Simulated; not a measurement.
# Breaking a chain at one bond: linear Re chain

Runs of a linear Re chain, by PBEsol; each point is a run of its own. Spin–orbit coupling is left out. Both spins are treated alike. The vertical scale is logarithmic.

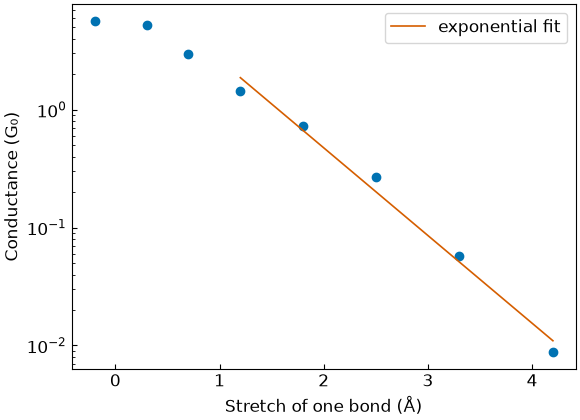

With the bond near its usual length the chain conducts 5.69 G₀; stretched by 4.2 Å it has 0.0088 G₀ left. Beyond 0.9 Å of stretch the conductance falls by a factor e for every 0.58 Å, which is a decay of β = 1.71 per Å.

Unless a measurement is named, the values are calculated.

Wall times in the study that this comes from, which may hold more runs than are used here (SCF, transmission and DOS, PBEsol, Re, 12 atoms, cutoff 420 eV), all on 4 threads of Arm Neoverse V2, shared host:

| k-mesh | runs | wall time |
| --- | --- | --- |
| 1×1×5 | 6 | 34 to 44 s each |
| 1×1×4 | 2 | 47 to 49 s each |
